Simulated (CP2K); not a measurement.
**C2H7B2N+ (SMILES B[N+](B)C=C): GFN1-xTB**

What is the energy difference between two shapes of C2H7B2N+ at GFN1-xTB? 

The calculation is run with CP2K 2026.2.

1 further run of the same task is left out (set aside as unsound or not needed).

## Step 1: The molecule

C2H7B2N+ has 12 atoms, charge +1, and is taken as a doublet. As SMILES, `B[N+](B)C=C`. The shape is that of a GFN2-xTB optimisation. This is one conformer, not always the lowest.

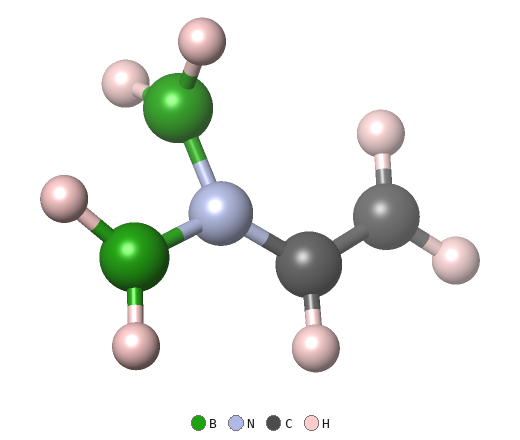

The structure, seen from a chosen angle (boron green, nitrogen light blue, carbon dark grey, hydrogen pink).

## Step 2: Energy and gradient at GFN1-xTB

Input file run.inp:

```
&GLOBAL
    PROJECT_NAME run
    RUN_TYPE ENERGY_FORCE
    PRINT_LEVEL MEDIUM
&END GLOBAL
&FORCE_EVAL
    METHOD QUICKSTEP
    &DFT
        CHARGE 1
        MULTIPLICITY 2
        UNRESTRICTED_KOHN_SHAM T
        &QS
            METHOD XTB
            EPS_DEFAULT 1.0E-10
            &XTB
                GFN_TYPE TBLITE
                &TBLITE
                    METHOD GFN1
                &END TBLITE
                CHECK_ATOMIC_CHARGES F
            &END XTB
        &END QS
        &POISSON
            PERIODIC NONE
            POISSON_SOLVER ANALYTIC
        &END POISSON
        &SCF
            SCF_GUESS ATOMIC
            EPS_SCF 1.0E-06
            MAX_SCF 150
            ADDED_MOS 8
            &DIAGONALIZATION
                ALGORITHM STANDARD
            &END DIAGONALIZATION
            &MIXING
                METHOD DIRECT_P_MIXING
                ALPHA 0.4
            &END MIXING
        &END SCF
        &PRINT
            &MOMENTS
                PERIODIC F
                REFERENCE COM
                MAX_MOMENT 1
            &END MOMENTS
            &MO ON
                ENERGIES T
                OCCUPATION_NUMBERS T
                NDIGITS 6
                &EACH
                    QS_SCF 0
                &END EACH
                ADD_LAST NUMERIC
            &END MO
            &HIRSHFELD OFF
            &END HIRSHFELD
        &END PRINT
    &END DFT
    &SUBSYS
        &CELL
            ABC 14.7 14.6 12.6
            PERIODIC NONE
        &END CELL
        &COORD
            B      8.052060     8.817450     6.459595
            N      7.288380     7.700130     6.005865
            B      5.991010     8.306930     6.192195
            C      7.549400     6.467040     5.540145
            C      8.812060     5.980730     5.395295
            H      8.455690     9.614780     5.699725
            H      8.386440     8.897950     7.581085
            H      5.021820     7.718660     5.936845
            H      5.977910     9.403920     6.610735
            H      6.690780     5.858560     5.277525
            H      8.979590     4.985220     5.018915
            H      9.678180     6.571310     5.651895
        &END COORD
    &END SUBSYS
    &PRINT
        &FORCES ON
        &END FORCES
    &END PRINT
&END FORCE_EVAL
```

The run is started by

```bash
$ OMP_NUM_THREADS=1 cp2k.psmp -i run.inp > run.out 2>&1
```

The program printed:

```text
CP2K| version string:                                       CP2K version 2026.2
[...]
 GLOBAL| Method name                                                        CP2K
[...]
 GLOBAL| Run type                                                   ENERGY_FORCE
[...]
                             - Atoms:                                         12
[...]
                             - Spherical basis functions:                     34
[...]
 Number of electrons:                                                         13
[...]
  *** SCF run converged in    15 steps ***
[...]
  Fermi energy:                                                -0.61761100752380
[...]
 TB_DIPOLE| Moment [Debye]          0.06498603       0.66714998       0.25499009
 TB_DIPOLE| Derivative [a.u.]       0.00000000       0.00000000       0.00000000
[...]
 ENERGY| Total FORCE_EVAL ( QS ) energy [hartree]            -13.416584566545440
 FORCES| Atomic forces [hartree/bohr]
 FORCES|   Atom     x               y               z               |f|
 FORCES|      1  1.53446948E-02  7.85082092E-03  3.57518805E-03   1.76033240E-02
 FORCES|      2  4.15214203E-03 -1.21397500E-02 -4.64146530E-03   1.36439368E-02
 FORCES|      3 -1.45954749E-02  1.18923180E-03  1.21203265E-04   1.46443453E-02
 FORCES|      4 -3.39845572E-04 -4.10772640E-03 -1.54951954E-03   4.40339891E-03
 FORCES|      5  5.65626718E-04  2.15956151E-03  9.42887860E-04   2.42336069E-03
 FORCES|      6 -1.15179706E-03  3.71654062E-03 -3.97920442E-03   5.56537317E-03
 FORCES|      7 -1.48065246E-03  1.56362284E-04  5.35411574E-03   5.55727777E-03
 FORCES|      8 -4.16735594E-03 -2.92130879E-03 -1.31069465E-03   5.25536117E-03
 FORCES|      9  1.77015204E-03  6.01139763E-03  2.30654184E-03   6.67760998E-03
 FORCES|     10 -2.22620968E-03 -3.71988120E-04 -2.35876710E-04   2.26936610E-03
 FORCES|     11  3.94893010E-04 -1.86980824E-03 -7.40684405E-04   2.04956989E-03
 FORCES|     12  1.73382702E-03  3.26666747E-04  1.57508283E-04   1.77134869E-03
 FORCES| Sum     3.66243494E-16  1.17093835E-17 -2.65683742E-16
[...]
```

Wall time 0.22 s (1 thread of Arm Neoverse V2, shared host).

## Step 3: The distorted shape

Input file mol.inp:

```
&global
  project mol
  run_type ENERGY_FORCE
  print_level MEDIUM
&end global

&force_eval
  method QUICKSTEP
  &dft
    charge 1
    multiplicity 2
    uks T
    &qs
      method XTB
      eps_default 1.0E-10
      &xtb
        gfn_type TBLITE
        &tblite
          method GFN1
        &end tblite
        check_atomic_charges F
      &end xtb
    &end qs
    # no periodic images
    &poisson
      periodic NONE
      poisson_solver ANALYTIC
    &end poisson
    # self-consistent field
    &scf
      scf_guess ATOMIC
      eps_scf 1.0E-06
      max_scf 150
      added_mos 8
      &diagonalization
        algorithm STANDARD
      &end diagonalization
      &mixing
        method DIRECT_P_MIXING
        alpha 0.4
      &end mixing
    &end scf
    # extra output
    &print
      &moments
        periodic F
        reference COM
        max_moment 1
      &end moments
      &mo ON
        energies T
        occupation_numbers T
        ndigits 6
        &each
          qs_scf 0
        &end each
        add_last NUMERIC
      &end mo
      &hirshfeld OFF
      &end hirshfeld
    &end print
  &end dft
  # structure
  &subsys
    # box in angstrom
    &cell
      abc 14.6 14.6 12.6
      periodic NONE
    &end cell
    &coord
      B      7.933270     8.813548     6.475383
      N      7.239898     7.721768     6.009995
      B      5.903664     8.313903     6.185859
      C      7.471626     6.489279     5.529869
      C      8.716248     5.999530     5.345658
      H      8.350340     9.623728     5.700749
      H      8.299917     8.859290     7.584237
      H      4.984392     7.743879     5.926157
      H      5.886682     9.413164     6.628425
      H      6.592606     5.858564     5.259806
      H      8.882202     4.976272     5.015763
      H      9.615608     6.558209     5.670031
    &end coord
  &end subsys
  &print
    &forces ON
    &end forces
  &end print
&end force_eval
```

The run is started by

```bash
$ OMP_NUM_THREADS=1 cp2k.psmp mol.inp > mol.out
```

The program printed:

```text
CP2K| version string:                                       CP2K version 2026.2
[...]
 GLOBAL| Method name                                                        CP2K
[...]
 GLOBAL| Run type                                                   ENERGY_FORCE
[...]
                             - Atoms:                                         12
[...]
                             - Spherical basis functions:                     34
[...]
 Number of electrons:                                                         13
[...]
  *** SCF run converged in    15 steps ***
[...]
  Fermi energy:                                                -0.61332118209579
[...]
 TB_DIPOLE| Moment [Debye]         -0.19841602       0.77857768       0.35836435
 TB_DIPOLE| Derivative [a.u.]       0.00000000       0.00000000       0.00000000
[...]
 ENERGY| Total FORCE_EVAL ( QS ) energy [hartree]            -13.409832325029525
 FORCES| Atomic forces [hartree/bohr]
 FORCES|   Atom     x               y               z               |f|
 FORCES|      1  3.71114698E-02  3.67461616E-02  5.59589617E-03   5.25248097E-02
 FORCES|      2 -3.18430152E-02 -3.57603114E-02 -1.57373531E-02   5.04027953E-02
 FORCES|      3  1.87386574E-02  1.65425013E-02  8.42201975E-03   2.63765435E-02
 FORCES|      4 -1.58353457E-02 -1.48055622E-02 -8.28460795E-03   2.32077051E-02
 FORCES|      5  2.40252605E-02 -2.11955310E-03  1.04211862E-02   2.62736896E-02
 FORCES|      6 -3.82349040E-03  4.27206475E-04  3.25268506E-03   5.03800995E-03
 FORCES|      7 -6.80701797E-04  3.00924562E-03  7.99608536E-03   8.57066481E-03
 FORCES|      8 -2.56850962E-02 -1.72364564E-02 -8.07965644E-03   3.19703057E-02
 FORCES|      9  1.25129851E-03  2.08146221E-03  6.73324510E-04   2.52023784E-03
 FORCES|     10  1.03026888E-02  1.21852654E-02  4.38131611E-03   1.65475684E-02
 FORCES|     11 -1.51359036E-03  5.28468962E-03 -1.35072090E-03   5.66068433E-03
 FORCES|     12 -1.20481353E-02 -6.35464910E-03 -7.29017474E-03   1.54494588E-02
 FORCES| Sum     3.12250226E-17 -1.35308431E-16 -1.02348685E-16
[...]
```

It took 0.22 s on 1 thread of Arm Neoverse V2, shared host.

## Step 4: What came out

Level: GFN1-xTB.

```
                                           quantity         value
                          first shape: total energy  -13.41658 Eh
    first shape: HOMO energy (highest over α and β)     -17.01 eV
     first shape: LUMO energy (lowest over α and β)     -16.60 eV
              first shape: largest force on an atom    0.905 eV/Å
                      distorted shape: total energy  -13.40983 Eh
distorted shape: HOMO energy (highest over α and β)     -16.89 eV
 distorted shape: LUMO energy (lowest over α and β)     -16.49 eV
          distorted shape: largest force on an atom    2.701 eV/Å
             energy change with the atoms displaced      0.184 eV
```

**Reading.** With the atoms displaced the energy rises by 0.18 eV (17.7 kJ/mol). The first shape isn't relaxed at this level, so the change isn't measured from a minimum. The largest force (first shape) is 0.91 eV/Å: the shape isn't a stationary point for this species at this level.
